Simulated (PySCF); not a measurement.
# CH5BF2SSi: geometry relaxation

CH5BF2SSi, computed with PBE0-D3(BJ)/def2-SVP geometry optimisation, gas phase (PySCF 2.14.0).

It belongs to a series of runs on one base structure; here: H on C replaced by SSiH3.

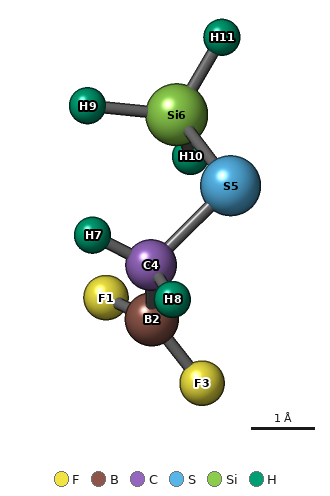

Figure 1. The input geometry (ball-and-stick view, seen at an oblique angle; atoms are numbered from 1 in the order of the input).

**Results in brief**

| quantity | value |
| --- | --- |
| outcome | converged |
| total energy | −952.535194 hartree |
| dipole moment | 1.60 D |
| point group | C1 |
| hardware | 1 CPU thread, shared host |
| wall time | 49 s |
| peak memory | 0.5 GiB |

**Input**
```
{"job": {"xc": "PBE0", "basis": "def2-SVP", "d3": "d3bj", "grid": 1, "shake": 0.01, "kind": "geom"}, "charge": 0, "multiplicity": 1}
F     -0.955720     1.712250    -0.056860
B     -1.485000     0.562830    -0.417740
F     -2.221350     0.601840    -1.522000
C     -1.110250    -0.749770     0.355960
S      0.396220    -1.382280    -0.468470
Si     1.832670     0.157570     0.030200
H     -0.916380    -0.633160     1.418340
H     -1.852800    -1.545270     0.219880
H      1.600920     0.509960     1.447300
H      1.667970     1.290610    -0.847660
H      3.081830    -0.550400    -0.174610
```

The first line tells a small driver script what to run in PySCF; the rest is the geometry in Å.

Launched with:
```bash
OMP_NUM_THREADS=1 python <driver script> task.json out
```

**What the program printed**
```
step   0  E = -952.53159468  max force = 0.016763
step   1  E = -952.53498354  max force = 0.001986
step   2  E = -952.53504452  max force = 0.002298
step   3  E = -952.53509819  max force = 0.001135
step   4  E = -952.53513769  max force = 0.000646
step   5  E = -952.53516588  max force = 0.001866
step   6  E = -952.53516074  max force = 0.001630
step   7  E = -952.53518322  max force = 0.000725
step   8  E = -952.53519433  max force = 0.000406
optimisation converged
```

**Trajectory as extended XYZ (Å, eV, eV/Å), 9 frames, from step=0 to step=8**
```
11
Properties=species:S:1:pos:R:3:forces:R:3 step=0 energy=-25919.70492
F    -0.9557    1.7123   -0.0569    0.1454   0.4081   0.2522
B    -1.4850    0.5628   -0.4177    0.0083  -0.2894  -0.4401
F    -2.2214    0.6018   -1.5220    0.0500  -0.2479   0.3713
C    -1.1102   -0.7498    0.3560   -0.4687   0.0175  -0.5032
S     0.3962   -1.3823   -0.4685    0.2049  -0.0136  -0.1322
Si    1.8327    0.1576    0.0302   -0.8421  -0.8620   0.3344
H    -0.9164   -0.6332    1.4183    0.0171   0.1760   0.4440
H    -1.8528   -1.5453    0.2199   -0.0978  -0.0373   0.0045
H     1.6009    0.5100    1.4473    0.0962   0.1809   0.2386
H     1.6680    1.2906   -0.8477    0.0886   0.8404  -0.4762
H     3.0818   -0.5504   -0.1746    0.7982  -0.1727  -0.0933
11
Properties=species:S:1:pos:R:3:forces:R:3 step=1 energy=-25919.79714
F    -1.0146    1.7320   -0.1457    0.0042  -0.0253  -0.0650
B    -1.5298    0.5536   -0.4598   -0.1021  -0.0524   0.0708
F    -2.3715    0.5125   -1.4759    0.0776   0.0534   0.0317
C    -1.1342   -0.7303    0.3373    0.0684   0.0125   0.0507
S     0.3910   -1.3719   -0.4838   -0.0030   0.0040  -0.0081
Si    1.8626    0.1094    0.0529   -0.0638   0.0647  -0.0554
H    -0.9393   -0.5680    1.4087   -0.0145   0.0326  -0.0573
H    -1.8763   -1.5324    0.2288    0.0014  -0.0266  -0.0158
H     1.6952    0.4880    1.4858   -0.0041  -0.0198   0.0341
H     1.7773    1.3367   -0.7921    0.0133  -0.0029   0.0214
H     3.1740   -0.5561   -0.1740    0.0226  -0.0401  -0.0070
11
Properties=species:S:1:pos:R:3:forces:R:3 step=2 energy=-25919.79879
F    -1.0139    1.7315   -0.1828    0.0573   0.0036   0.0957
B    -1.5414    0.5494   -0.4578    0.0201   0.0454  -0.1182
F    -2.3808    0.5093   -1.4741   -0.0511  -0.0666   0.0127
C    -1.1302   -0.7263    0.3421   -0.0196  -0.0057   0.0206
S     0.3860   -1.3615   -0.4977   -0.0019   0.0223  -0.0104
Si    1.8600    0.1103    0.0542   -0.0054   0.0163  -0.0169
H    -0.9236   -0.5524    1.4079   -0.0033   0.0126  -0.0020
H    -1.8683   -1.5345    0.2464    0.0050  -0.0045   0.0069
H     1.7032    0.4514    1.4995   -0.0032  -0.0134   0.0025
H     1.7769    1.3575   -0.7597    0.0030  -0.0017   0.0117
H     3.1665   -0.5611   -0.1957   -0.0009  -0.0082  -0.0025
11
Properties=species:S:1:pos:R:3:forces:R:3 step=3 energy=-25919.80025
F    -1.0048    1.7276   -0.1938   -0.0174   0.0262   0.0021
B    -1.5466    0.5502   -0.4625    0.0584  -0.0423  -0.0568
F    -2.4000    0.4955   -1.4660   -0.0238   0.0461   0.0204
C    -1.1280   -0.7191    0.3415   -0.0524  -0.0438   0.0150
S     0.3807   -1.3511   -0.5122    0.0066   0.0257  -0.0169
Si    1.8592    0.1097    0.0539    0.0250  -0.0248   0.0104
H    -0.9116   -0.5352    1.4029    0.0068  -0.0015   0.0249
H    -1.8644   -1.5304    0.2577    0.0105   0.0037   0.0145
H     1.7085    0.4205    1.5075   -0.0005  -0.0047  -0.0139
H     1.7804    1.3727   -0.7343   -0.0024   0.0028   0.0018
H     3.1610   -0.5670   -0.2125   -0.0107   0.0125  -0.0015
11
Properties=species:S:1:pos:R:3:forces:R:3 step=4 energy=-25919.80133
F    -1.0028    1.7292   -0.2039    0.0048   0.0070  -0.0187
B    -1.5488    0.5518   -0.4658   -0.0089  -0.0238   0.0308
F    -2.4246    0.5018   -1.4500    0.0093   0.0297   0.0138
C    -1.1263   -0.7156    0.3410   -0.0332  -0.0084  -0.0089
S     0.3761   -1.3439   -0.5265    0.0109   0.0100  -0.0257
Si    1.8616    0.1044    0.0520    0.0214  -0.0296   0.0148
H    -0.8989   -0.5258    1.3995    0.0005  -0.0025   0.0116
H    -1.8623   -1.5281    0.2690    0.0075   0.0020   0.0033
H     1.7146    0.3938    1.5101   -0.0001   0.0001  -0.0098
H     1.7857    1.3793   -0.7167   -0.0051   0.0041  -0.0055
H     3.1600   -0.5733   -0.2265   -0.0071   0.0113  -0.0057
11
Properties=species:S:1:pos:R:3:forces:R:3 step=5 energy=-25919.80210
F    -0.9746    1.7287   -0.2131    0.0142  -0.0227  -0.0251
B    -1.5505    0.5606   -0.4556   -0.0503   0.0104   0.0959
F    -2.4660    0.5317   -1.4031    0.0393   0.0020  -0.0008
C    -1.1250   -0.7111    0.3434    0.0027   0.0439  -0.0107
S     0.3601   -1.3310   -0.5615   -0.0014  -0.0171  -0.0231
Si    1.8616    0.0913    0.0388    0.0052  -0.0102   0.0113
H    -0.8714   -0.5184    1.3962   -0.0090  -0.0133  -0.0080
H    -1.8634   -1.5224    0.2913    0.0000  -0.0016  -0.0175
H     1.7209    0.3440    1.5037    0.0009   0.0039   0.0017
H     1.7889    1.3863   -0.6953   -0.0036   0.0023  -0.0124
H     3.1539   -0.5862   -0.2625    0.0021   0.0026  -0.0114
11
Properties=species:S:1:pos:R:3:forces:R:3 step=6 energy=-25919.80196
F    -0.9373    1.7253   -0.1934    0.0126  -0.0330  -0.0081
B    -1.5405    0.5707   -0.4352   -0.0551   0.0269   0.0838
F    -2.4673    0.5706   -1.3716    0.0275  -0.0249  -0.0128
C    -1.1286   -0.7141    0.3484    0.0314   0.0650   0.0089
S     0.3460   -1.3310   -0.5781   -0.0115  -0.0292  -0.0085
Si    1.8554    0.0833    0.0223   -0.0088   0.0257  -0.0014
H    -0.8643   -0.5337    1.4011   -0.0083  -0.0184  -0.0219
H    -1.8733   -1.5190    0.2948   -0.0071  -0.0007  -0.0299
H     1.7168    0.3342    1.4873    0.0036   0.0005   0.0099
H     1.7811    1.3800   -0.7091    0.0055  -0.0023  -0.0090
H     3.1463   -0.5927   -0.2843    0.0101  -0.0096  -0.0110
11
Properties=species:S:1:pos:R:3:forces:R:3 step=7 energy=-25919.80257
F    -0.9355    1.7252   -0.1798    0.0075  -0.0102   0.0002
B    -1.5411    0.5733   -0.4260   -0.0272   0.0262   0.0373
F    -2.4616    0.5756   -1.3683    0.0063  -0.0142  -0.0063
C    -1.1311   -0.7147    0.3507    0.0320   0.0222   0.0142
S     0.3433   -1.3307   -0.5778   -0.0100  -0.0174   0.0034
Si    1.8561    0.0833    0.0175   -0.0148   0.0237  -0.0070
H    -0.8693   -0.5421    1.4049   -0.0003  -0.0171  -0.0109
H    -1.8766   -1.5185    0.2890   -0.0064   0.0005  -0.0219
H     1.7208    0.3415    1.4820    0.0034  -0.0027   0.0027
H     1.7835    1.3765   -0.7207    0.0049  -0.0021  -0.0044
H     3.1457   -0.5958   -0.2893    0.0045  -0.0089  -0.0073
11
Properties=species:S:1:pos:R:3:forces:R:3 step=8 energy=-25919.80287
F    -0.9342    1.7265   -0.1640    0.0020   0.0039   0.0018
B    -1.5416    0.5768   -0.4145   -0.0089   0.0130   0.0138
F    -2.4603    0.5817   -1.3586   -0.0022  -0.0006  -0.0017
C    -1.1316   -0.7155    0.3537    0.0209  -0.0072   0.0056
S     0.3400   -1.3306   -0.5793   -0.0024  -0.0050   0.0073
Si    1.8559    0.0837    0.0098   -0.0092   0.0110  -0.0116
H    -0.8695   -0.5522    1.4088    0.0025  -0.0131   0.0037
H    -1.8784   -1.5177    0.2845   -0.0059   0.0052  -0.0108
H     1.7247    0.3478    1.4738    0.0019  -0.0038  -0.0034
H     1.7860    1.3735   -0.7345    0.0021  -0.0004  -0.0013
H     3.1433   -0.6005   -0.2975   -0.0007  -0.0030  -0.0035
```

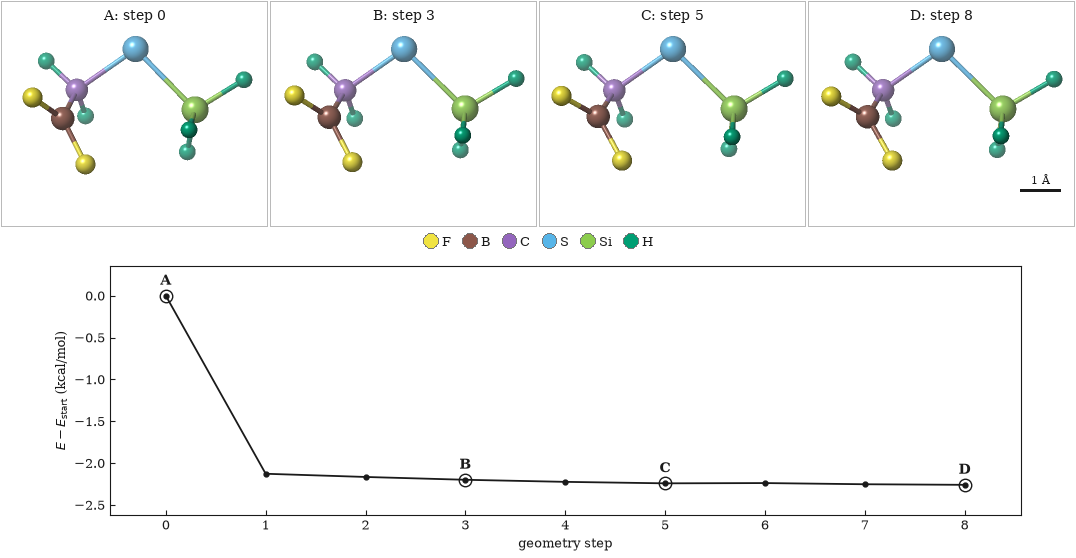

Figure 2. Frames of the relaxation (ball-and-stick view, seen at an oblique angle) above the curves, on which the letters mark them (steps are counted from 0).

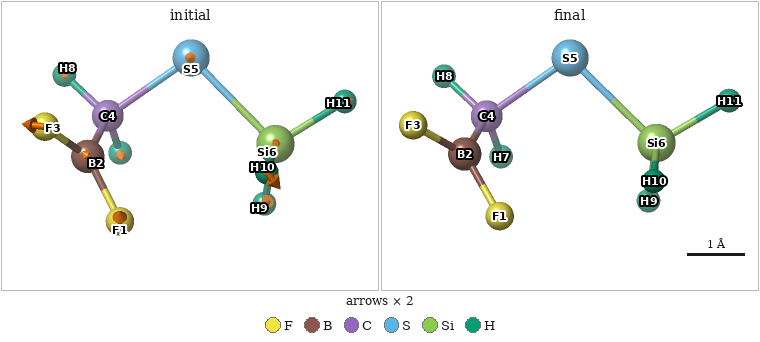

Figure 3. Before (left) and after (right) the relaxation, at one scale (ball-and-stick view, seen at an oblique angle). The orange arrows give the displacements, magnified 2 times. The atom that moves furthest after the best rigid fit is F3 (0.24 Å). Largest moves by element: F 0.24 Å, H 0.21 Å, S 0.09 Å, B 0.08 Å, Si 0.06 Å, C 0.04 Å. Among the contacts that change: Si6–H10 1.443 → 1.491 Å, Si6–H11 1.450 → 1.490 Å, C4–S5 1.830 → 1.848 Å, Si6–H9 1.479 → 1.493 Å. Among the angles that change: H10–Si6–H11 113.3° → 109.6°, S5–Si6–H10 110.0° → 113.5°, S5–Si6–H11 101.1° → 104.5°. After 8 geometry steps the energy has fallen by 2.26 kcal/mol. Largest force component: 0.86 eV/Å at the start, 0.021 eV/Å at the end. (Atoms are counted from 1 in the order of the input.)

Hardware: one thread of Arm Neoverse V1. The machine was shared with other jobs.
